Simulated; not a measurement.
## Ligand exchange: BH(CH3)2 + C2H2F3I → BH(CH3)I + C3H5F3

Species: BH(CH3)2, singlet; C2H2F3I (1,1,1-trifluoro-2-iodoethane) `FC(F)(F)CI`, singlet; BH(CH3)I, singlet; C3H5F3 (1,1,1-trifluoropropane) `CCC(F)(F)F`, singlet. The partners trade CH3 for I: B–CH3 and C–I bonds give way to B–I and C–CH3.

Shapes, held fixed at every level: PBE0-D4/def2-TZVP. Programs: an electronic-structure code. The zero-point and thermal change to 298 K, harmonic and unscaled (PBE0-D4/def2-TZVP), is +6.3 kJ/mol.

| level | kind | ΔH(298 K) (kJ/mol) | less CCSD(T)/def2-TZVPP |
| --- | --- | --- | --- |
| HF/def2-SVP | Hartree–Fock | -108.3 | -15.8 |
| HF/def2-TZVPP | Hartree–Fock | -96.6 | -4.1 |
| r2SCAN-D4/def2-TZVPP | meta-GGA | -90.6 | +1.9 |
| B3LYP-D4/def2-TZVPP | global hybrid | -85.2 | +7.3 |
| BHLYP-D4/def2-TZVPP | global hybrid | -90.0 | +2.5 |
| wB97X-V/def2-TZVPP | range-separated hybrid | -88.6 | +3.9 |
| MP2/def2-TZVPP | perturbation theory | -95.5 | -3.0 |
| CCSD(T)/def2-TZVPP | coupled cluster or CI | -92.5 | 0.0 |

The highest level, CCSD(T)/def2-TZVPP, gives ΔH(298 K) = -92.5 kJ/mol; the levels span -108.3 to -85.2. The column of differences is taken from that level and isn't an error. No measured value is set beside it here. For atoms past krypton def2 sets carry core potentials with scalar relativity. Outer-core shells of I are correlated, in sets that cover them unevenly.

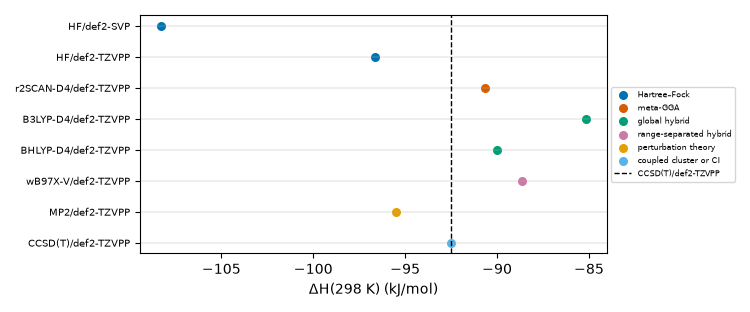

The values of the table, level by level.

Time and hardware: 28 timed runs behind this (inputs of 7 to 11 atoms) took 1.9 s to 4.8 min of wall time each (median 6.5 s), on 2 to 4 threads of AMD EPYC 7R13 or Arm Neoverse V2 (where recorded), plus one NVIDIA H100 GPU for 2 of the runs. Some hosts and some GPUs were shared, so the times are rough. The program was a development build.
